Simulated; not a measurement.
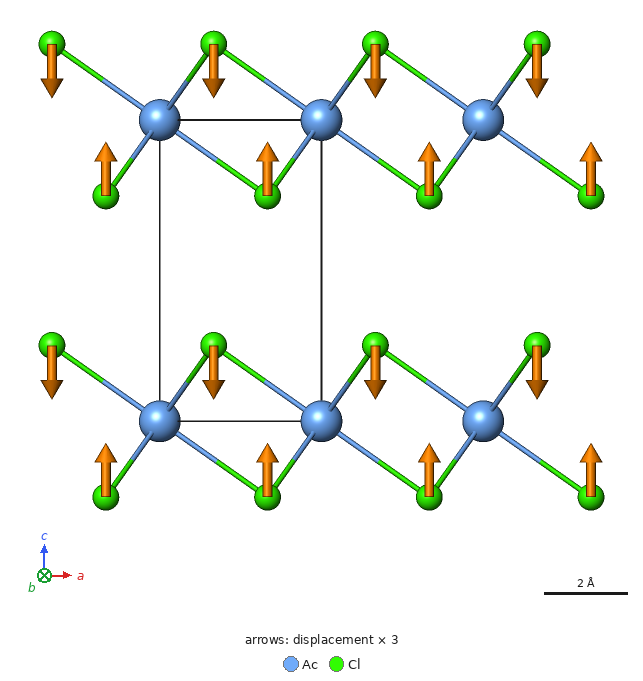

A relaxation of crystalline AcCl2 (built on the CdI2 type) (coarse preliminary run). The starting structure is drawn; orange arrows show the displacements (the part carried along by the change of the cell is left out), magnified 3 times.

A ball-and-stick model of the cell of the calculation, repeated 2 × 1 × 1 with one cell outlined, seen along the b axis.

Computed with DFT PBEsol, scalar-relativistic, plane waves, PAW. Set-up: plane-wave cutoff 600 eV; k-point mesh 6 × 6 × 4; occupations gaussian; smearing width 0.05 eV; no spin polarisation; cell relaxed at fixed volume; force threshold 0.04 eV/Å; at most 40 steps.

Question: What did the optimiser do to the structure, and how much energy did it gain?

Answer: The largest moves relative to the cell, 0.44 Å, are those of Cl atoms. Ac stays in place. The drawn cell changes at constant volume: a = b 4.505 → 4.067 Å (−9.7 %), c 7.268 → 8.921 Å (+22.7 %). Among the contacts that change: Ac–Cl 3.181 → 2.964 Å. Bond angles that change, for instance: Cl–Ac–Cl 89.8° → 93.4°, Ac–Cl–Ac 90.2° → 86.6°, Cl–Ac–Cl 90.2° → 86.6°. The space group stays P-3m1 (No. 164). Over 5 accepted moves (6 points after the start) the energy falls by 0.597 eV per cell of the calculation. The largest force component goes from 0.87 to 0.0062 eV/Å. The pressure goes from −5.60 to −0.17 GPa. The SCF was repeated once at an unchanged geometry on a basis and grid sized afresh for the cell, which shifted the energy by 3.3 meV per cell of the calculation at most.

Limits of the set-up: an odd number of electrons was run without spin polarisation, which fails if the electron would localise.

Run time: the PBEsol fixed-volume relaxation behind this (3 atoms in its input) needed 16 s (wall time) on 4 threads (processor not recorded). The command was `dft run input.yaml --threads 4 --pin off --max-ram 4096MiB --backend cpu --events-out ev --progress --plain --runs-dir out`. The program was a development build.
